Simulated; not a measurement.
# Electron bands of 1T-ZnBr₂ 4 layers

1T-ZnBr₂ 4 layers, a = 3.744 Å in the plane. The plot shows bands computed with PBE (a plane-wave cutoff of 420 eV and 18 × 18 × 1 k-points). Zero is the top of the valence band.

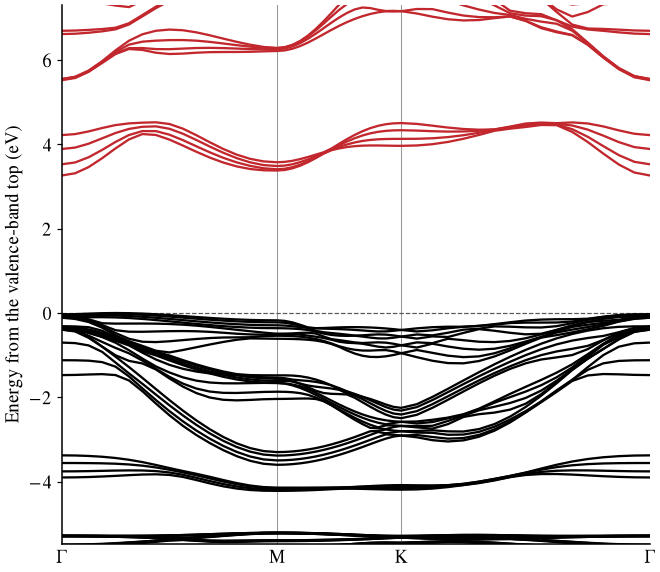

**Where on the path does the valence band peak?** Between Γ and M (about 25 % of the way from Γ).

**Where is the bottom of the conduction band?** At Γ.

**Is the gap on this path direct, and how large is it?** Indirect, 3.26 eV; the smallest vertical gap is 3.30 eV.

PBE as a rule gives too small a gap, so the measured one is probably larger. The run leaves out spin–orbit coupling, which splits some of these bands by up to a few tenths of an eV.

Measured cost: 47 s on 4 threads of Intel Xeon Platinum 8375C at 2.90GHz (Ice Lake), shared host (SCF, bands and DOS, PBE-D3(BJ), ZnBr2, 12 atoms, k-mesh 18×18×1, cutoff 420 eV).
